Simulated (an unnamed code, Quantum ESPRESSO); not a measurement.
# Conductance against width: vacuum gaps between two Cu(111) faces, part 2 of 6

Aim: how the conductance falls as the barrier grows, for vacuum gaps between two Cu(111) faces.

Quantum ESPRESSO 7.5; plane-wave DFT, PBE, PseudoDojo norm-conserving pseudopotentials; cross-check by the unnamed code with PAW datasets.

So far. Step 2 (Ground state, 3 Å): The run needed 13 iterations to bring the estimated error under 1e-07 Ry; the largest force on any atom, held or free, is 0.51 eV/Å.

In doubt: a PseudoDojo file used here is known to give poor structures and forces, which bears on pressures, cells, forces and phonons.

### 3. Transmission with pwcond.x, 3 Å

Level of this step: transmission by pwcond, lead and junction from one cell; plane-wave DFT, PBE, PseudoDojo norm-conserving pseudopotentials (Quantum ESPRESSO).

prefixt takes both regions from one run: the lead from 0 to bdl, the scattering region from bdl to bds (units of alat). ikind = 1 puts the same lead on both sides. The program's T_tot counts both spins in a run without spin; the tables below give T per spin.

j0.cond.in

```
&inputcond
  outdir = './out'
  prefixt = 'j0.scf'
  tran_file = 'j0.cond.dat'
  bdl = 2.4494897430
  bds = 10.1470230192
  ikind = 1
  ewind = 4.0
  epsproj = 1e-05
  nz1 = 7
  energy0 = 0.4
  denergy = -0.4
/
30
  0.00000000 0.00000000 0.00390625
  0.00000000 0.06250000 0.02343750
  0.00000000 0.12500000 0.02343750
  0.00000000 0.18750000 0.02343750
  0.00000000 0.25000000 0.02343750
  0.00000000 0.31250000 0.02343750
  0.00000000 0.37500000 0.02343750
  0.00000000 0.43750000 0.02343750
  0.00000000 0.50000000 0.01171875
  0.06250000 0.12500000 0.02343750
  0.06250000 0.18750000 0.04687500
  0.06250000 0.25000000 0.04687500
  0.06250000 0.31250000 0.04687500
  0.06250000 0.37500000 0.04687500
  0.06250000 0.43750000 0.04687500
  0.06250000 0.50000000 0.04687500
  0.12500000 0.25000000 0.02343750
  0.12500000 0.31250000 0.04687500
  0.12500000 0.37500000 0.04687500
  0.12500000 0.43750000 0.04687500
  0.12500000 0.50000000 0.04687500
  0.12500000 0.56250000 0.02343750
  0.18750000 0.37500000 0.02343750
  0.18750000 0.43750000 0.04687500
  0.18750000 0.50000000 0.04687500
  0.18750000 0.56250000 0.04687500
  0.25000000 0.50000000 0.02343750
  0.25000000 0.56250000 0.04687500
  0.25000000 0.62500000 0.02343750
  0.31250000 0.62500000 0.02343750
3
```

Launch:

```bash
$ OMP_NUM_THREADS=1 mpirun -n 8 pwcond.x -in j0.cond.in > j0.cond.out
```

What it wrote:

```text
[banner, memory and clock lines left out]
Program PWCOND v.7.5 starts

          URL

     ./out/j0.scf.save/

     IMPORTANT: XC functional enforced from input :
     Exchange-correlation= PBE
                           (   1   4   3   4   0   0   0)
     Any further DFT definition will be discarded
     Please, verify this is what you really want

     Reading collected, re-writing distributed wavefunctions

===== INPUT FILE containing all the regions =====

     GEOMETRY:

     lattice parameter (alat)  =       4.8639  a.u.
     the volume                =    1011.1720 (a.u.)^3
     the cross section         =      20.4881 (a.u.)^2
     l of the unit cell        =      10.1470 (alat)
     number of atoms/cell      =           12
     number of atomic types    =            1

     crystal axes: (cart. coord. in units of alat)
               a(1) = (  1.0000  0.0000  0.0000 )
               a(2) = (  0.5000  0.8660  0.0000 )
               a(3) = (  0.0000  0.0000 10.1470 )

   Cartesian axes

     site n.     atom                  positions (alat units)
          1        Cu     tau(  1)=(  0.0000  0.0000 10.1470  )
          2        Cu     tau(  2)=(  0.5000  0.2887  0.8165  )
          3        Cu     tau(  3)=(  1.0000  0.5774  1.6330  )
          4        Cu     tau(  4)=(  0.0000  0.0000  2.4495  )
          5        Cu     tau(  5)=(  0.5000  0.2887  3.2660  )
          6        Cu     tau(  6)=(  1.0000  0.5774  4.0825  )
          7        Cu     tau(  7)=(  0.0000  0.0000  5.2480  )
          8        Cu     tau(  8)=(  0.5000  0.2887  6.0645  )
          9        Cu     tau(  9)=(  1.0000  0.5774  6.8810  )
         10        Cu     tau( 10)=(  0.0000  0.0000  7.6975  )
         11        Cu     tau( 11)=(  0.5000  0.2887  8.5140  )
         12        Cu     tau( 12)=(  1.0000  0.5774  9.3305  )

     nr1s                      =           30
     nr2s                      =           30
     nr3s                      =          288
     nr1sx                     =           30
     nr2sx                     =           30
     nr3sx                     =          288
     nr1                       =           30
     nr2                       =           30
     nr3                       =          288
     nr1x                      =           30
     nr2x                      =           30
     nr3x                      =          288

 _______________________________
  Radii of nonlocal spheres:

     type       ibeta     ang. mom.          radius (alat units)
       Cu         1         0                    0.2405
       Cu         2         0                    0.2591
       Cu         3         1                    0.2940
       Cu         4         1                    0.3002
       Cu         5         2                    0.3598
       Cu         6         2                    0.3639
----- General information -----

--- T calc. with identical leads (ikind=1) ---

     nrx                       =           30
     nry                       =           30
     nz1                       =            7

     energy0               =         4.0E-01
     denergy               =        -4.0E-01
     nenergy               =          3
     ecut2d                =         8.4E+01
     ewind                 =         4.0E+00
     epsproj               =         1.0E-05

     number of k_|| points=   30
                       cryst. coord.
        k(    1) = (   0.0000000   0.0000000), wk =   0.0039062
        k(    2) = (   0.0000000   0.0625000), wk =   0.0234375
        k(    3) = (   0.0000000   0.1250000), wk =   0.0234375
        k(    4) = (   0.0000000   0.1875000), wk =   0.0234375
        k(    5) = (   0.0000000   0.2500000), wk =   0.0234375
        k(    6) = (   0.0000000   0.3125000), wk =   0.0234375
        k(    7) = (   0.0000000   0.3750000), wk =   0.0234375
        k(    8) = (   0.0000000   0.4375000), wk =   0.0234375
        k(    9) = (   0.0000000   0.5000000), wk =   0.0117188
        k(   10) = (   0.0625000   0.1250000), wk =   0.0234375
        k(   11) = (   0.0625000   0.1875000), wk =   0.0468750
        k(   12) = (   0.0625000   0.2500000), wk =   0.0468750
        k(   13) = (   0.0625000   0.3125000), wk =   0.0468750
        k(   14) = (   0.0625000   0.3750000), wk =   0.0468750
        k(   15) = (   0.0625000   0.4375000), wk =   0.0468750
        k(   16) = (   0.0625000   0.5000000), wk =   0.0468750
        k(   17) = (   0.1250000   0.2500000), wk =   0.0234375
        k(   18) = (   0.1250000   0.3125000), wk =   0.0468750
        k(   19) = (   0.1250000   0.3750000), wk =   0.0468750
        k(   20) = (   0.1250000   0.4375000), wk =   0.0468750
        k(   21) = (   0.1250000   0.5000000), wk =   0.0468750
        k(   22) = (   0.1250000   0.5625000), wk =   0.0234375
        k(   23) = (   0.1875000   0.3750000), wk =   0.0234375
        k(   24) = (   0.1875000   0.4375000), wk =   0.0468750
        k(   25) = (   0.1875000   0.5000000), wk =   0.0468750
        k(   26) = (   0.1875000   0.5625000), wk =   0.0468750
        k(   27) = (   0.2500000   0.5000000), wk =   0.0234375
        k(   28) = (   0.2500000   0.5625000), wk =   0.0468750
        k(   29) = (   0.2500000   0.6250000), wk =   0.0234375
        k(   30) = (   0.3125000   0.6250000), wk =   0.0234375
----- Information about left/right lead -----

     nocros                   =           18
     noins                    =           36
     norb                     =           72
     norbf                    =          180
     nrz                      =           70

      iorb      type   ibeta   ang. mom.   m       position (alat)
        1        1       1        0        1   taunew(   1)=(  0.0000  0.0000  0.0000)
        2        1       2        0        1   taunew(   2)=(  0.0000  0.0000  0.0000)
        3        1       3        1        1   taunew(   3)=(  0.0000  0.0000  0.0000)
        4        1       3        1        2   taunew(   4)=(  0.0000  0.0000  0.0000)
        5        1       3        1        3   taunew(   5)=(  0.0000  0.0000  0.0000)
        6        1       4        1        1   taunew(   6)=(  0.0000  0.0000  0.0000)
        7        1       4        1        2   taunew(   7)=(  0.0000  0.0000  0.0000)
        8        1       4        1        3   taunew(   8)=(  0.0000  0.0000  0.0000)
        9        1       5        2        1   taunew(   9)=(  0.0000  0.0000  0.0000)
       10        1       5        2        2   taunew(  10)=(  0.0000  0.0000  0.0000)
       11        1       5        2        3   taunew(  11)=(  0.0000  0.0000  0.0000)
       12        1       5        2        4   taunew(  12)=(  0.0000  0.0000  0.0000)
[...]
120        1       5        2        4   taunew( 120)=(  0.0000  0.0000  5.2480)
      121        1       5        2        5   taunew( 121)=(  0.0000  0.0000  5.2480)
      122        1       6        2        1   taunew( 122)=(  0.0000  0.0000  5.2480)
      123        1       6        2        2   taunew( 123)=(  0.0000  0.0000  5.2480)
      124        1       6        2        3   taunew( 124)=(  0.0000  0.0000  5.2480)
      125        1       6        2        4   taunew( 125)=(  0.0000  0.0000  5.2480)
      126        1       6        2        5   taunew( 126)=(  0.0000  0.0000  5.2480)
      127        1       1        0        1   taunew( 127)=(  0.5000  0.2887  6.0645)
      128        1       2        0        1   taunew( 128)=(  0.5000  0.2887  6.0645)
      129        1       3        1        1   taunew( 129)=(  0.5000  0.2887  6.0645)
      130        1       3        1        2   taunew( 130)=(  0.5000  0.2887  6.0645)
      131        1       3        1        3   taunew( 131)=(  0.5000  0.2887  6.0645)
      132        1       4        1        1   taunew( 132)=(  0.5000  0.2887  6.0645)
      133        1       4        1        2   taunew( 133)=(  0.5000  0.2887  6.0645)
      134        1       4        1        3   taunew( 134)=(  0.5000  0.2887  6.0645)
      135        1       5        2        1   taunew( 135)=(  0.5000  0.2887  6.0645)
      136        1       5        2        2   taunew( 136)=(  0.5000  0.2887  6.0645)
      137        1       5        2        3   taunew( 137)=(  0.5000  0.2887  6.0645)
      138        1       5        2        4   taunew( 138)=(  0.5000  0.2887  6.0645)
      139        1       5        2        5   taunew( 139)=(  0.5000  0.2887  6.0645)
      140        1       6        2        1   taunew( 140)=(  0.5000  0.2887  6.0645)
      141        1       6        2        2   taunew( 141)=(  0.5000  0.2887  6.0645)
      142        1       6        2        3   taunew( 142)=(  0.5000  0.2887  6.0645)
      143        1       6        2        4   taunew( 143)=(  0.5000  0.2887  6.0645)
      144        1       6        2        5   taunew( 144)=(  0.5000  0.2887  6.0645)
      145        1       1        0        1   taunew( 145)=(  1.0000  0.5774  6.8810)
      146        1       2        0        1   taunew( 146)=(  1.0000  0.5774  6.8810)
      147        1       3        1        1   taunew( 147)=(  1.0000  0.5774  6.8810)
      148        1       3        1        2   taunew( 148)=(  1.0000  0.5774  6.8810)
      149        1       3        1        3   taunew( 149)=(  1.0000  0.5774  6.8810)
      150        1       4        1        1   taunew( 150)=(  1.0000  0.5774  6.8810)
      151        1       4        1        2   taunew( 151)=(  1.0000  0.5774  6.8810)
      152        1       4        1        3   taunew( 152)=(  1.0000  0.5774  6.8810)
      153        1       5        2        1   taunew( 153)=(  1.0000  0.5774  6.8810)
      154        1       5        2        2   taunew( 154)=(  1.0000  0.5774  6.8810)
      155        1       5        2        3   taunew( 155)=(  1.0000  0.5774  6.8810)
      156        1       5        2        4   taunew( 156)=(  1.0000  0.5774  6.8810)
      157        1       5        2        5   taunew( 157)=(  1.0000  0.5774  6.8810)
      158        1       6        2        1   taunew( 158)=(  1.0000  0.5774  6.8810)
      159        1       6        2        2   taunew( 159)=(  1.0000  0.5774  6.8810)
      160        1       6        2        3   taunew( 160)=(  1.0000  0.5774  6.8810)
      161        1       6        2        4   taunew( 161)=(  1.0000  0.5774  6.8810)
      162        1       6        2        5   taunew( 162)=(  1.0000  0.5774  6.8810)
      163        1       1        0        1   taunew( 163)=(  0.0000  0.0000  7.6975)
      164        1       2        0        1   taunew( 164)=(  0.0000  0.0000  7.6975)
      165        1       3        1        1   taunew( 165)=(  0.0000  0.0000  7.6975)
      166        1       3        1        2   taunew( 166)=(  0.0000  0.0000  7.6975)
      167        1       3        1        3   taunew( 167)=(  0.0000  0.0000  7.6975)
      168        1       4        1        1   taunew( 168)=(  0.0000  0.0000  7.6975)
      169        1       4        1        2   taunew( 169)=(  0.0000  0.0000  7.6975)
      170        1       4        1        3   taunew( 170)=(  0.0000  0.0000  7.6975)
      171        1       5        2        1   taunew( 171)=(  0.0000  0.0000  7.6975)
      172        1       5        2        2   taunew( 172)=(  0.0000  0.0000  7.6975)
      173        1       5        2        3   taunew( 173)=(  0.0000  0.0000  7.6975)
      174        1       5        2        4   taunew( 174)=(  0.0000  0.0000  7.6975)
      175        1       5        2        5   taunew( 175)=(  0.0000  0.0000  7.6975)
      176        1       6        2        1   taunew( 176)=(  0.0000  0.0000  7.6975)
      177        1       6        2        2   taunew( 177)=(  0.0000  0.0000  7.6975)
      178        1       6        2        3   taunew( 178)=(  0.0000  0.0000  7.6975)
      179        1       6        2        4   taunew( 179)=(  0.0000  0.0000  7.6975)
      180        1       6        2        5   taunew( 180)=(  0.0000  0.0000  7.6975)
 ngper, shell number =          139          17
 ngper, n2d =          139          72
---  E-Ef =    0.4000000  k =    0.0000000   0.0000000
---  ie =          1  ik =          1
 Nchannels of the left tip =            0
 Right moving states:
   k1(2pi/a)   k2(2pi/a)   E-Ef (eV)
 Left moving states:
   k1(2pi/a)   k2(2pi/a)   E-Ef (eV)

 to transmit
          E-Ef(ev), T =    0.4000000   0.0000000
---  E-Ef =    0.0000000  k =    0.0000000   0.0000000
---  ie =          2  ik =          1
 Nchannels of the left tip =            0
 Right moving states:
   k1(2pi/a)   k2(2pi/a)   E-Ef (eV)
 Left moving states:
   k1(2pi/a)   k2(2pi/a)   E-Ef (eV)

 to transmit
          E-Ef(ev), T =    0.0000000   0.0000000
---  E-Ef =   -0.4000000  k =    0.0000000   0.0000000
---  ie =          3  ik =          1
 Nchannels of the left tip =            0
 Right moving states:
   k1(2pi/a)   k2(2pi/a)   E-Ef (eV)
 Left moving states:
   k1(2pi/a)   k2(2pi/a)   E-Ef (eV)

 to transmit
          E-Ef(ev), T =   -0.4000000   0.0000000
 ngper, shell number =          139          75
 ngper, n2d =          139          75
[... further energies and points left out ...]
---  E-Ef =    0.4000000  k =    0.3125000   0.6250000
---  ie =          1  ik =         30
 Nchannels of the left tip =            0
 Right moving states:
   k1(2pi/a)   k2(2pi/a)   E-Ef (eV)
 Left moving states:
   k1(2pi/a)   k2(2pi/a)   E-Ef (eV)

 to transmit
          E-Ef(ev), T =    0.4000000   0.0000000
---  E-Ef =    0.0000000  k =    0.3125000   0.6250000
---  ie =          2  ik =         30
 Nchannels of the left tip =            0
 Right moving states:
   k1(2pi/a)   k2(2pi/a)   E-Ef (eV)
 Left moving states:
   k1(2pi/a)   k2(2pi/a)   E-Ef (eV)

 to transmit
          E-Ef(ev), T =    0.0000000   0.0000000
---  E-Ef =   -0.4000000  k =    0.3125000   0.6250000
---  ie =          3  ik =         30
 Nchannels of the left tip =            0
 Right moving states:
   k1(2pi/a)   k2(2pi/a)   E-Ef (eV)
 Left moving states:
   k1(2pi/a)   k2(2pi/a)   E-Ef (eV)

 to transmit
          E-Ef(ev), T =   -0.4000000   0.0000000
   T_tot     0.40000      0.11175E+01
   T_tot     0.00000      0.10668E+01
   T_tot    -0.40000      0.98181E+00

Note: The following floating-point exceptions are signalling: IEEE_UNDERFLOW_FLAG
Note: The following floating-point exceptions are signalling: IEEE_UNDERFLOW_FLAG
Note: The following floating-point exceptions are signalling: IEEE_UNDERFLOW_FLAG
Note: The following floating-point exceptions are signalling: IEEE_UNDERFLOW_FLAG
Note: The following floating-point exceptions are signalling: IEEE_UNDERFLOW_FLAG
Note: The following floating-point exceptions are signalling: IEEE_UNDERFLOW_FLAG
Note: The following floating-point exceptions are signalling: IEEE_UNDERFLOW_FLAG
Note: The following floating-point exceptions are signalling: IEEE_UNDERFLOW_FLAG
```

Numbers from this step:

- lead channels at the Fermi level, one spin: 0.8086
- transmission at the Fermi level, one spin: 0.5334
- conductance: 0.5334 G₀

Per spin; mean over the k mesh across the current. The open channels, zone mean by energy, zero at the Fermi level:

```
energy (eV)  open channels, zone mean
     -0.400                     0.738
      0.000                     0.809
      0.400                     0.809
```

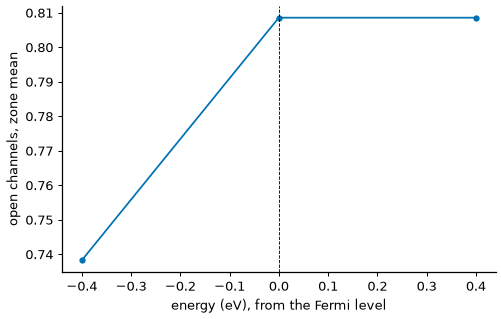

Open channels, zone mean, plotted against energy.

Per spin; mean over the k mesh across the current. Transmission, zone mean against energy, zero at the Fermi level:

```
energy (eV)  transmission, zone mean
     -0.400                    0.491
      0.000                    0.533
      0.400                    0.559
```

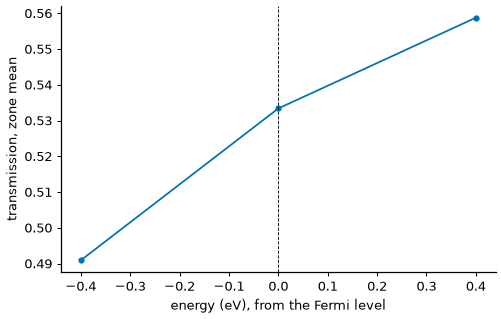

Transmission, zone mean, plotted against energy.

At 0.000 eV; k in fractions of b1, b2. Transmission by k point:

| k1 | k2 | weight | t | channels |
| --- | --- | --- | --- | --- |
| 0 | 0 | 0.003906 | 0 | 0 |
| 0 | 0.0625 | 0.02344 | 0 | 0 |
| 0 | 0.125 | 0.02344 | 0.997 | 1 |
| 0 | 0.1875 | 0.02344 | 0.9222 | 1 |
| 0 | 0.25 | 0.02344 | 0.8216 | 1 |
| 0 | 0.3125 | 0.02344 | 0.7526 | 1 |
| 0 | 0.375 | 0.02344 | 0.6922 | 1 |
| 0 | 0.4375 | 0.02344 | 0.5203 | 1 |
| 0 | 0.5 | 0.01172 | 0.391 | 1 |
| 0.0625 | 0.125 | 0.02344 | 0.9209 | 1 |
| 0.0625 | 0.1875 | 0.04688 | 0.9607 | 1 |
| 0.0625 | 0.25 | 0.04688 | 0.8592 | 1 |
| 0.0625 | 0.3125 | 0.04688 | 0.7736 | 1 |
| 0.0625 | 0.375 | 0.04688 | 0.7156 | 1 |
| 0.0625 | 0.4375 | 0.04688 | 0.6488 | 1 |
| 0.0625 | 0.5 | 0.04688 | 0.342 | 1 |
| 0.125 | 0.25 | 0.02344 | 0.8702 | 1 |
| 0.125 | 0.3125 | 0.04688 | 0.7891 | 1 |
| 0.125 | 0.375 | 0.04688 | 0.7318 | 1 |
| 0.125 | 0.4375 | 0.04688 | 0.6866 | 1 |
| 0.125 | 0.5 | 0.04688 | 0.2097 | 1 |
| 0.125 | 0.5625 | 0.02344 | 0 | 0 |
| 0.1875 | 0.375 | 0.02344 | 0.7373 | 1 |
| 0.1875 | 0.4375 | 0.04688 | 0.7044 | 1 |
| 0.1875 | 0.5 | 0.04688 | 0.1625 | 1 |
| 0.1875 | 0.5625 | 0.04688 | 0 | 0 |
| 0.25 | 0.5 | 0.02344 | 0.16 | 1 |
| 0.25 | 0.5625 | 0.04688 | 0 | 0 |
| 0.25 | 0.625 | 0.02344 | 0 | 0 |
| 0.3125 | 0.625 | 0.02344 | 0 | 0 |

(Continued in part 3 of 6.)

[Logs are printed without paths, hosts, clocks, repeated set-up lines and the standing remarks that a program may print on its own settings, such as how far it seeks lower states.]

[Hosts, paths, dates, database ids (printed as entryN), source tags and the programs' standing remarks are cut or masked in the printed files.]

[Maps of the electrostatic potential energy from the unnamed code leave out the sawtooth potential of an applied field or a dipole correction, so their vacuum need not be flat; planar profiles and work functions include it.]
